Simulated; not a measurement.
# Run report: C$_{2}$F$_{3}$Si (charge +1), geometry relaxation (part 1 of 2)

- system: C$_{2}$F$_{3}$Si, charge +1
- method: wB97X-V/def2-SVP, RKS

The run did not end well. The geometry comes from this level: PBE0-D4/def2-TZVP.

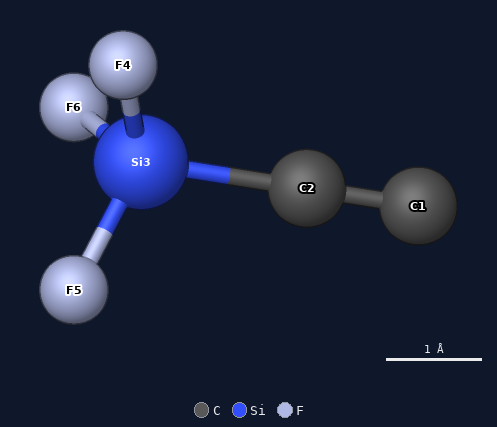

Figure 1. The structure as given in the input (ball-and-stick view, seen at a tilt; atoms are numbered from 1 in the order of the input). Bond lengths as drawn: C–C 1.21 Å, C–Si 1.80 Å and F–Si 1.57 Å.

Input file:
```yaml
crystal:
  periodic: [false, false, false]
  atoms:
    - {symbol: C, position_ang: [-0.330200, -2.361200, 0.703200]}
    - {symbol: C, position_ang: [-0.165800, -1.214800, 0.356500]}
    - {symbol: Si, position_ang: [0.078600, 0.488400, -0.158600]}
    - {symbol: F, position_ang: [-1.011900, 0.906200, -1.204900]}
    - {symbol: F, position_ang: [1.491100, 0.664500, -0.816000]}
    - {symbol: F, position_ang: [-0.019800, 1.452900, 1.073600]}
basis:
  gaussian:
    orbitals: def2-SVP
total_charge: 1
magnetization:
  spin_polarized: false
  initial_magnetization: 0
hamiltonian:
  xc: {name: wB97X-V}
relax: {}
```

Machine: 1 thread of Arm Neoverse V1, 24 GiB of memory available, shared host.

Launched with:
```bash
dft run molecule.yaml --threads 1 --pin off --max-ram 3480MiB --events-out events.jsonl --progress --plain --runs-dir runs
```

Output:
```
The last accepted step is kept in runs//last_step.txt (removed where the run ends without a failure and the disk answers)
Functional definition: wB97X-V
  name "wB97X-V"
  parameter omega = 0.3/bohr
  parameter cx = 0.167
  parameter cx1 = 0.603
  parameter cx2 = 1.194
  parameter css0 = 0.556
  parameter css1 = -0.257
  parameter cos0 = 1.219
  parameter cos1 = -1.850
  parameter b = 6.0
  parameter c = 0.01
  exchange = spin_sum(e_x_unif_sr(omega)*poly(b97_u_x, 1 - cx, cx1, cx2)) + cx*exact_x_sr(omega) + exact_x_lr(omega)
  correlation = spin_sum(e_c_pw_same_spin*poly(b97_u_same, css0, css1))
      + integral(e_c_pw_opposite_spin*poly(b97_u_opposite, cos0, cos1)) + vv10(b, c)
904 factors; integrals over basis functions are off by at most 3.4e-4 eV
269 factors; integrals over basis functions are off by at most 3.9e-7 eV
mean field evaluation 1: about -18059.0428 eV, gradient 8.2e1 eV
mean field evaluation 2: about -17997.3327 eV, gradient 1.7e2 eV
mean field evaluation 4: about -18071.8542 eV, gradient 1.2e1 eV
mean field evaluation 8: about -18072.2531 eV, gradient 2.9e-1 eV
mean field evaluation 16: about -18072.2758 eV, gradient 1.4e-3 eV
mean field evaluation 32: about -18072.6522 eV, gradient 2.2e-5 eV
mean field -18072.65215399 eV, -664.1577165757 hartree, gradient 7.6e-6 eV, S^2 0.000000; 4 other end points of the search recorded, 0 dependent functions left out
the calculation of the forces begins
reference -18072.65215272 eV, -664.1577165288 hartree; 26, 26 occupied and 62, 62 virtual orbitals, 904 factors
relax step   1: F+E_penalty+E_count = -18072.65215399 eV  Δ(F+E_penalty+E_count) = +0.000e0 eV  max|allowed force component| = 6.602e0 eV/Å  Δτ_max = 0.0000 Å  (235 SCF iters, accepted)
these checks for a lower state are left out or cut short: starts, cluster_reference, orbital_swaps, neighbouring_geometries, increment
904 factors; integrals over basis functions are off by at most 3.4e-4 eV
269 factors; integrals over basis functions are off by at most 4.2e-7 eV
mean field evaluation 64: about -18073.3849 eV, gradient 6.2e-5 eV
mean field -18073.38485374 eV, -664.1846427948 hartree, gradient 6.8e-8 eV, S^2 0.000000; 0 other end points of the search recorded, 0 dependent functions left out
[... from here on the field's lines of each further geometry are left out, up to the last ...]
relax step   2: F+E_penalty+E_count = -18073.38485374 eV  Δ(F+E_penalty+E_count) = -7.327e-1 eV  max|allowed force component| = 3.503e0 eV/Å  Δτ_max = 0.0716 Å  (135 SCF iters, accepted)
relax step   3: F+E_penalty+E_count = -18073.63034689 eV  Δ(F+E_penalty+E_count) = -2.455e-1 eV  max|allowed force component| = 1.900e0 eV/Å  Δτ_max = 0.1911 Å  (172 SCF iters, accepted)
relax step   4: F+E_penalty+E_count = -18073.79809013 eV  Δ(F+E_penalty+E_count) = -1.677e-1 eV  max|allowed force component| = 6.599e-1 eV/Å  Δτ_max = 0.1362 Å  (178 SCF iters, accepted)
relax step   5: F+E_penalty+E_count = -18073.83891310 eV  Δ(F+E_penalty+E_count) = -4.082e-2 eV  max|allowed force component| = 2.914e-1 eV/Å  Δτ_max = 0.0756 Å  (83 SCF iters, accepted)
relax step   6: F+E_penalty+E_count = -18073.85332203 eV  Δ(F+E_penalty+E_count) = -1.441e-2 eV  max|allowed force component| = 2.727e-1 eV/Å  Δτ_max = 0.0877 Å  (118 SCF iters, accepted)
relax step   7: F+E_penalty+E_count = -18073.85995104 eV  Δ(F+E_penalty+E_count) = -6.629e-3 eV  max|allowed force component| = 1.638e-1 eV/Å  Δτ_max = 0.0465 Å  (84 SCF iters, accepted)
relax step   8: F+E_penalty+E_count = -18073.86729618 eV  Δ(F+E_penalty+E_count) = -7.345e-3 eV  max|allowed force component| = 8.651e-2 eV/Å  Δτ_max = 0.0898 Å  (66 SCF iters, accepted)
relax step   9: F+E_penalty+E_count = -18073.87395542 eV  Δ(F+E_penalty+E_count) = -6.659e-3 eV  max|allowed force component| = 9.587e-2 eV/Å  Δτ_max = 0.0941 Å  (61 SCF iters, accepted)
relax step  10: F+E_penalty+E_count = -18073.88520424 eV  Δ(F+E_penalty+E_count) = -1.125e-2 eV  max|allowed force component| = 1.431e-1 eV/Å  Δτ_max = 0.0905 Å  (67 SCF iters, accepted)
relax step  11: F+E_penalty+E_count = -18073.91690899 eV  Δ(F+E_penalty+E_count) = -3.170e-2 eV  max|allowed force component| = 2.676e-1 eV/Å  Δτ_max = 0.1266 Å  (64 SCF iters, accepted)
relax step  12: F+E_penalty+E_count = -18074.01536743 eV  Δ(F+E_penalty+E_count) = -9.846e-2 eV  max|allowed force component| = 7.846e-1 eV/Å  Δτ_max = 0.1950 Å  (65 SCF iters, accepted)
relax step  13: F+E_penalty+E_count = -18074.15498587 eV  Δ(F+E_penalty+E_count) = -1.396e-1 eV  max|allowed force component| = 9.276e-1 eV/Å  Δτ_max = 0.1686 Å  (45 SCF iters, accepted)
relax step  14: F+E_penalty+E_count = -18074.26348093 eV  Δ(F+E_penalty+E_count) = -1.085e-1 eV  max|allowed force component| = 8.313e-1 eV/Å  Δτ_max = 0.1954 Å  (44 SCF iters, accepted)
relax step  15: F+E_penalty+E_count = -18074.27014412 eV  Δ(F+E_penalty+E_count) = -6.663e-3 eV  max|allowed force component| = 9.044e-1 eV/Å  Δτ_max = 0.0504 Å  (41 SCF iters, accepted)
relax step  16: F+E_penalty+E_count = -18074.32624686 eV  Δ(F+E_penalty+E_count) = -5.610e-2 eV  max|allowed force component| = 3.117e-1 eV/Å  Δτ_max = 0.0701 Å  (41 SCF iters, accepted)
relax step  17: F+E_penalty+E_count = -18074.34417679 eV  Δ(F+E_penalty+E_count) = -1.793e-2 eV  max|allowed force component| = 5.831e-1 eV/Å  Δτ_max = 0.0559 Å  (39 SCF iters, accepted)
relax step  18: F+E_penalty+E_count = -18074.35769411 eV  Δ(F+E_penalty+E_count) = -1.352e-2 eV  max|allowed force component| = 4.570e-1 eV/Å  Δτ_max = 0.0567 Å  (39 SCF iters, accepted)
relax step  19: F+E_penalty+E_count = -18074.35786155 eV  Δ(F+E_penalty+E_count) = -1.674e-4 eV  max|allowed force component| = 6.364e-1 eV/Å  Δτ_max = 0.0771 Å  (38 SCF iters, accepted)
relax step  20: F+E_penalty+E_count = -18074.36496501 eV  Δ(F+E_penalty+E_count) = -7.103e-3 eV  max|allowed force component| = 1.025e-1 eV/Å  Δτ_max = 0.0209 Å  (39 SCF iters, accepted)
relax step  21: F+E_penalty+E_count = -18074.36564926 eV  Δ(F+E_penalty+E_count) = -6.843e-4 eV  max|allowed force component| = 7.175e-2 eV/Å  Δτ_max = 0.0129 Å  (39 SCF iters, accepted)
relax step  22: F+E_penalty+E_count = -18074.40033464 eV  Δ(F+E_penalty+E_count) = -3.469e-2 eV  max|allowed force component| = 1.423e0 eV/Å  Δτ_max = 0.1951 Å  (44 SCF iters, accepted)
relax step  23: F+E_penalty+E_count = -18074.52246604 eV  Δ(F+E_penalty+E_count) = -1.221e-1 eV  max|allowed force component| = 1.485e0 eV/Å  Δτ_max = 0.1998 Å  (42 SCF iters, accepted)
relax step  24: F+E_penalty+E_count = -18074.66351369 eV  Δ(F+E_penalty+E_count) = -1.410e-1 eV  max|allowed force component| = 1.502e0 eV/Å  Δτ_max = 0.1995 Å  (40 SCF iters, accepted)
relax step  25: F+E_penalty+E_count = -18074.84082896 eV  Δ(F+E_penalty+E_count) = -1.773e-1 eV  max|allowed force component| = 1.593e0 eV/Å  Δτ_max = 0.1996 Å  (42 SCF iters, accepted)
the calculation of the forces begins
reference -18075.01548836 eV, -664.2445675115 hartree; 26, 26 occupied and 62, 62 virtual orbitals, 907 factors
relax step  26: F+E_penalty+E_count = -18075.01548956 eV  Δ(F+E_penalty+E_count) = -1.747e-1 eV  max|allowed force component| = 3.585e0 eV/Å  Δτ_max = 0.1942 Å  (45 SCF iters, accepted)
```

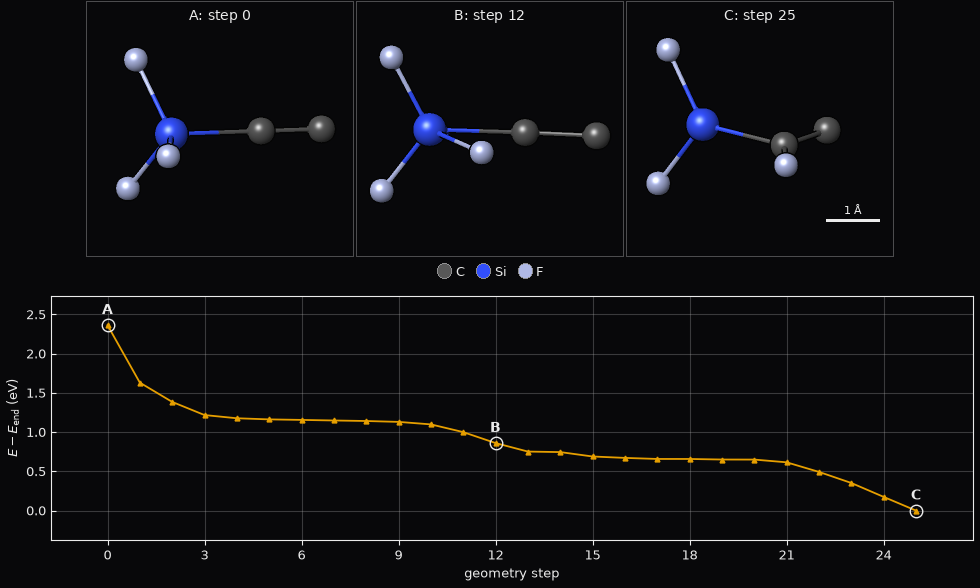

Figure 2. Frames of the relaxation (ball-and-stick view, seen at a tilt) above the curves, on which the letters mark them (the first geometry is step 0 here and step 1 in the log).

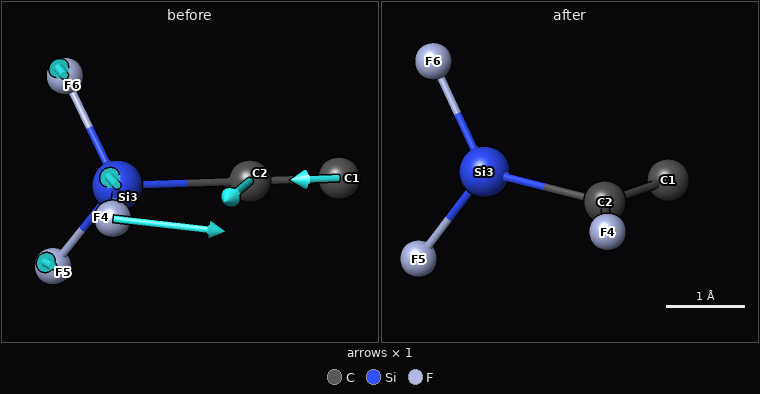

Figure 3. Before (left) and after (right) the relaxation, at one scale (ball-and-stick view, seen at a tilt). The teal arrows give the displacements, at true length. The run was cut off at its time limit before the relaxation converged, so the last structure is only a point on the way. After 25 geometry steps the energy has fallen by 2.363 eV. Largest force component: 6.6 eV/Å at the start, 3.6 eV/Å at the end. The largest move after the best rigid fit is that of F4, 1.49 Å. Largest moves by element: F 1.49 Å, C 1.08 Å, Si 0.62 Å. Distances before and after: C2–F4 2.766 → 1.307 Å, Si3–F4 1.568 → 2.847 Å, C1–C2 1.209 → 1.381 Å, C2–Si3 1.796 → 1.876 Å. New bonds form: C2–F4 (2.77 → 1.31 Å). Bonds break: Si3–F4 (1.57 → 2.85 Å). Among the angles that change: C1–C2–Si3 180.0° → 91.7°, C2–Si3–F6 110.5° → 123.3°, C2–Si3–F5 110.4° → 122.3°. (Atoms are counted from 1 in the order of the input.)

```
these checks for a lower state are left out or cut short: starts, cluster_reference, orbital_swaps, neighbouring_geometries, increment
906 factors; integrals over basis functions are off by at most 8.1e-4 eV
269 factors; integrals over basis functions are off by at most 3.8e-7 eV
mean field -18075.66631045 eV, -664.2684847823 hartree, gradient 8.9e-5 eV, S^2 0.000000; 0 other end points of the search recorded, 0 dependent functions left out
the calculation of the forces begins
```

Trajectory as extended XYZ (Å, eV, eV/Å), 26 frames, from step=1 to step=26:
```
6
Properties=species:S:1:pos:R:3:forces:R:3 step=1 energy=-18072.65215
C    -0.3302   -2.3612    0.7032   -1.0651  -6.6018   2.7634
C    -0.1658   -1.2148    0.3565    0.8090   3.9943  -2.7414
Si    0.0786    0.4884   -0.1586    0.4701   4.4819  -0.2443
F    -1.0119    0.9062   -1.2049   -0.6081  -0.7357  -0.3460
F     1.4911    0.6645   -0.8160    0.5368  -0.8451  -0.1691
F    -0.0198    1.4529    1.0736   -0.1427  -0.2936   0.7374
6
Properties=species:S:1:pos:R:3:forces:R:3 step=2 energy=-18073.38485
C    -0.3425   -2.4151    0.7487   -0.6184  -3.5027   1.8133
C    -0.1598   -1.2244    0.3114    0.4859   2.0991  -1.8435
Si    0.0859    0.5487   -0.1683    0.3363   3.0397  -0.2686
F    -1.0304    0.9037   -1.2192   -0.1959  -0.5691  -0.0359
F     1.5122    0.6582   -0.8242    0.0881  -0.5949   0.0080
F    -0.0236    1.4649    1.1053   -0.0960  -0.4721   0.3266
6
Properties=species:S:1:pos:R:3:forces:R:3 step=3 energy=-18073.63035
C    -0.3730   -2.4290    0.9368    0.4245   1.8998  -1.5652
C    -0.1352   -1.2392    0.1412   -0.4535  -1.8452   1.7190
Si    0.1071    0.6715   -0.2272   -0.0183   0.2383   0.3221
F    -1.0684    0.9138   -1.2577    0.2885   0.0298   0.4474
F     1.5615    0.6605   -0.8493   -0.4001   0.1136   0.3430
F    -0.0500    1.3584    1.2099    0.1588  -0.4363  -1.2663
6
Properties=species:S:1:pos:R:3:forces:R:3 step=4 energy=-18073.79809
C    -0.3612   -2.4847    0.8132    0.0747   0.0951  -0.1731
C    -0.1521   -1.2271    0.2562   -0.2280  -0.0046   0.2129
Si    0.1029    0.6548   -0.2045    0.2005   0.5714   0.2487
F    -1.0644    0.8885   -1.2351    0.0001  -0.1972   0.1880
F     1.5475    0.6424   -0.8309   -0.1275   0.0073   0.1834
F    -0.0307    1.4622    1.1549    0.0802  -0.4721  -0.6599
```

Timing: the run behind this (6 atoms in its input) was stopped at its time limit after 7.8 min of wall time on one thread of Arm Neoverse V1. The machine was shared with other jobs. The program was a development build.
